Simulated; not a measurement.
The calculation's input:

```
crystal:
  periodic: [false, false, false]
  atoms:
    - {symbol: C, position_ang: [-1.119181, 1.309032, -0.156225]}
    - {symbol: F, position_ang: [-2.225273, 0.933592, 0.604227]}
    - {symbol: F, position_ang: [1.621219, 0.982802, 1.328975]}
    - {symbol: S, position_ang: [0.132175, 2.101867, 0.435897]}
    - {symbol: H, position_ang: [-1.170738, 0.765216, -1.107593]}
basis:
  gaussian:
    orbitals: def2-TZVPD
total_charge: -1
hamiltonian:
  xc: {name: PBE0}
output: {forces: true, orbitals: {seedname: orbitals}}
```

Launched as:

```sh
dft run input.yaml --threads 1 --pin off --max-ram 2610MiB --events-out events.jsonl --progress --plain --runs-dir runs
```

Geometry: PBE0-D3(BJ)/def2-SVPD.

Method: isolated molecule in a Gaussian basis; Kohn-Sham density functional theory, functional PBE0.

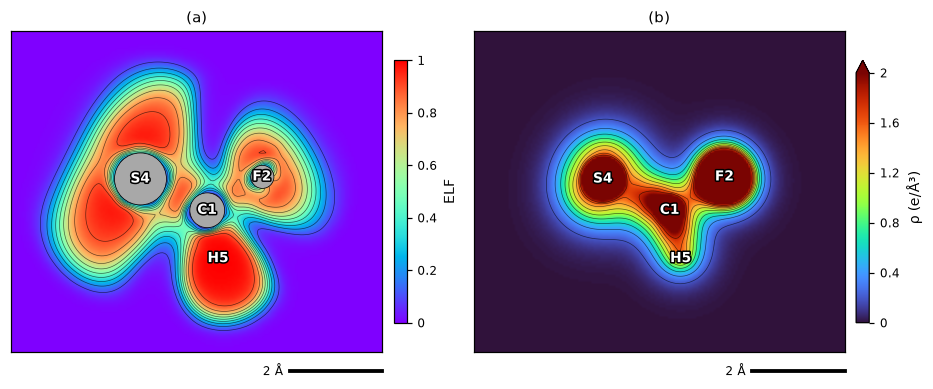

CHF2S (charge −1). (a) ELF; (b) total electron density on the plane of atoms F2, C1 and S4. Grey discs cover the atomic cores in the ELF map.

What does the map show?

The section cuts through C, F, S and H sites.
C–F (1.39 Å): ρ is about 2 e/Å³ halfway, with its minimum of 1.6 e/Å³ about 0.5 Å from C; the ELF peaks at about 0.80 between the atoms; a polar covalent bond.
C–S (1.60 Å): ρ is about 1.8 e/Å³ halfway; the ELF peaks at about 0.90 between the atoms: localised, covalent bonding.
C–H (1.10 Å): ρ at the midpoint is about 2 e/Å³; the ELF climbs to about 1 towards the hydrogen, as it does in any bond to H: an ordinary covalent bond to hydrogen.
The ELF also peaks beside S4 and F2, away from the bonds: lone-pair regions.

Run time: the run behind this (5 atoms in its input) took 3 s (wall time) on one thread of Intel Xeon 6975P-C (Granite Rapids). The host was shared, and the program was a development build.
